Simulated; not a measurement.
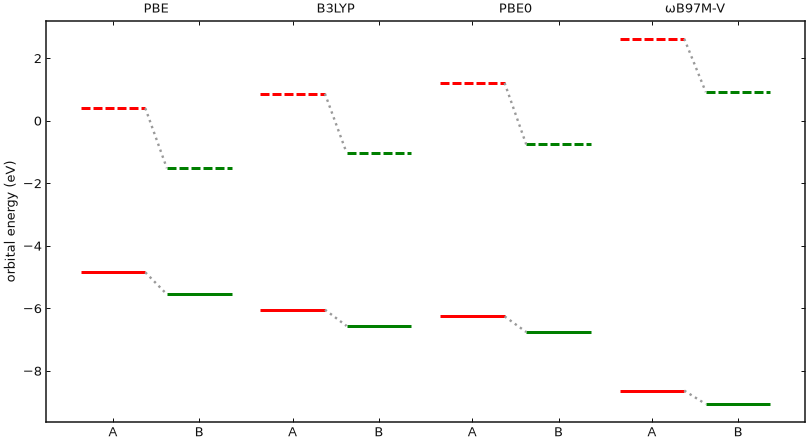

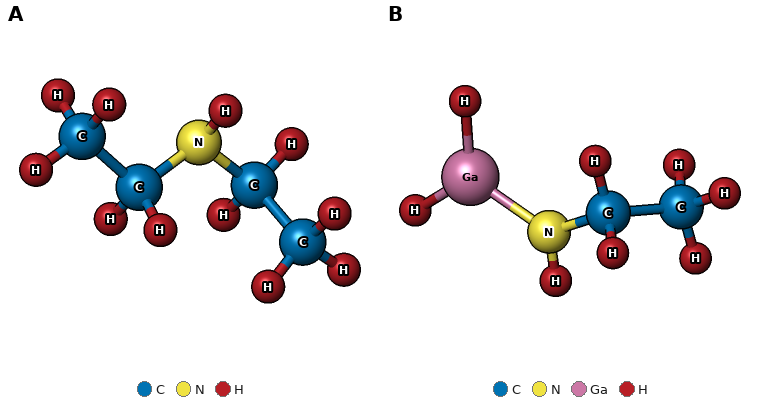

One change: A, C₄H₁₁N (SMILES CCNCC), becomes B, C₂H₈GaN (SMILES CC[NH][GaH2]). C₂H₅ on N is replaced by GaH₂. HOMO (solid) and LUMO (dashed) computed in def2-TZVPP at PBE0-D4/def2-TZVP geometries, both minima by their frequencies, gas phase. Empty levels above zero depend strongly on the basis.

**What does the change do to HOMO and LUMO?**

PBE: the HOMO falls by 0.70 eV, the LUMO falls by 1.92 eV, and the separation goes from 5.25 to 4.03 eV. B3LYP: the HOMO falls by 0.52 eV, the LUMO falls by 1.88 eV, and the separation goes from 6.91 to 5.54 eV. PBE0: the HOMO falls by 0.50 eV, the LUMO falls by 1.96 eV, and the separation goes from 7.47 to 6.00 eV. ωB97M-V: the HOMO falls by 0.43 eV, the LUMO falls by 1.70 eV, and the separation goes from 11.25 to 9.98 eV.

**Do the functionals agree on the effect?**

They agree on the direction for both levels; the HOMO shift lies between −0.70 and −0.43 eV and the LUMO shift between −1.96 and −1.70 eV, while the separations themselves differ by up to 6.0 eV between functionals.

Known limits of this run: one conformer of each flexible molecule.
